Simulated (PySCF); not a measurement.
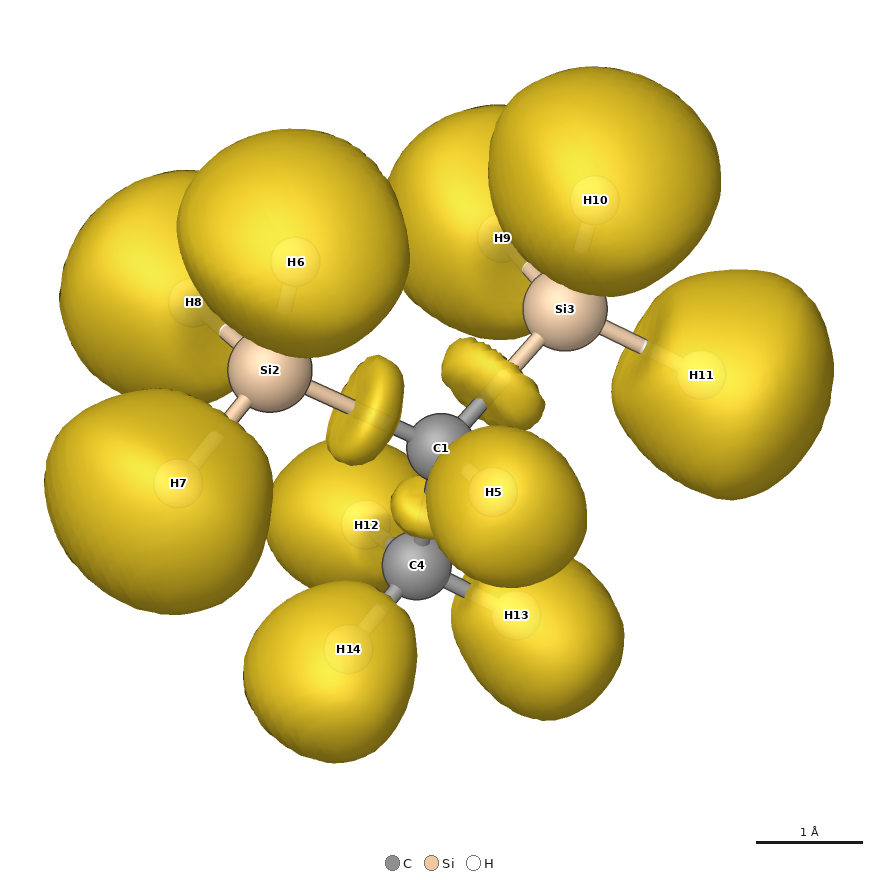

Figure. C$_{2}$H$_{10}$Si$_{2}$ (SMILES CC([SiH3])[SiH3]). Isosurface of the ELF at 0.85 (yellow), seen at a tilt. Only the valence region is drawn (cores and ρ < 0.01 e/Å³ removed).

Geometry: PBE0-D3(BJ)/def2-SVP.

Theory: PBE0/pcSseg-2, SCF density, gas phase, non-relativistic (PySCF 2.14.0).

```yaml
atoms:
  - { symbol: C, position_ang: [0.4036, 0.0504, -0.2167] }
  - { symbol: Si, position_ang: [-0.0730, 1.5156, 0.8758] }
  - { symbol: Si, position_ang: [-0.9832, -0.4255, -1.4073] }
  - { symbol: C, position_ang: [0.8743, -1.1501, 0.6169] }
  - { symbol: H, position_ang: [1.2331, 0.4115, -0.8542] }
  - { symbol: H, position_ang: [-0.4564, 2.6994, 0.0467] }
  - { symbol: H, position_ang: [1.0779, 1.8945, 1.7552] }
  - { symbol: H, position_ang: [-1.2308, 1.1510, 1.7518] }
  - { symbol: H, position_ang: [-2.1882, -0.8757, -0.6423] }
  - { symbol: H, position_ang: [-1.3706, 0.7338, -2.2690] }
  - { symbol: H, position_ang: [-0.5397, -1.5529, -2.2871] }
  - { symbol: H, position_ang: [0.0658, -1.5374, 1.2590] }
  - { symbol: H, position_ang: [1.2104, -1.9845, -0.0202] }
  - { symbol: H, position_ang: [1.7154, -0.8856, 1.2783] }
```

Question: Where are the electrons localised?

Answer: The surface consists of one region between bonded C–C atoms (shared pairs), two regions between bonded C–Si atoms (shared pairs) and ten regions around hydrogen nuclei.

Values along some short contacts:
C–C (1.54 Å): the ELF peaks at about 0.95 between the atoms (localised, covalent bonding). C–Si (1.89 Å): the ELF peaks at about 0.95 between the atoms (a covalent bond).

Time and hardware: the PBE0/pcSseg-2 NMR shielding run behind this (14 atoms in its input) needed 48 s of wall time on one thread of Arm Neoverse V2, with a peak memory of 1.1 GiB. The host was shared with other jobs.
